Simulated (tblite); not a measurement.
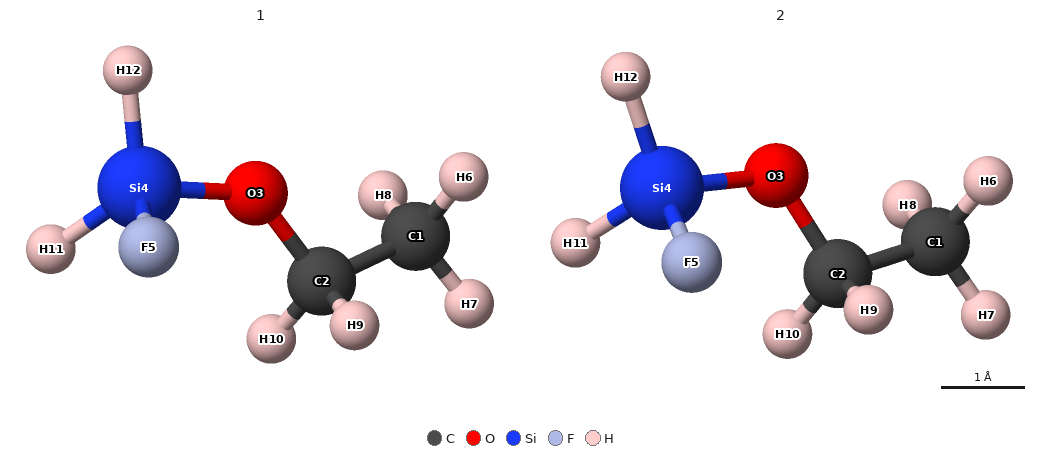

Two geometries of C2H7FOSi, drawn at one scale. One is the start of a relaxation, the other its converged end. Style: ball-and-stick. Shown at a tilt.

Theory: GFN2-xTB geometry optimisation, gas phase in tblite 0.8.0. 

Question: Which geometry has the lower energy?

Answer: Structure 1 is the relaxed one. The largest moves after the best rigid fit, 0.37 Å, are those of F5 and H12. By element the largest moves are F 0.37 Å, H 0.37 Å, O 0.25 Å, C 0.10 Å, Si 0.03 Å. Among the contacts that change: O3–Si4 1.658 → 1.604 Å, Si4–H12 1.488 → 1.443 Å, C2–O3 1.432 → 1.404 Å, Si4–H11 1.472 → 1.455 Å. Among the angles between lasting bonds that change: C2–O3–Si4 118.1° → 133.2°, H11–Si4–H12 111.1° → 119.7°, O3–Si4–H12 109.3° → 101.5°. After 64 geometry steps the energy has fallen by 4.31 kcal/mol.

The GFN2-xTB geometry optimisation behind this (12 atoms in its input) took 0.42 s (wall time) on one thread of Arm Neoverse N1, with a peak memory of 0.18 GiB. The host was shared, so the time is rough.
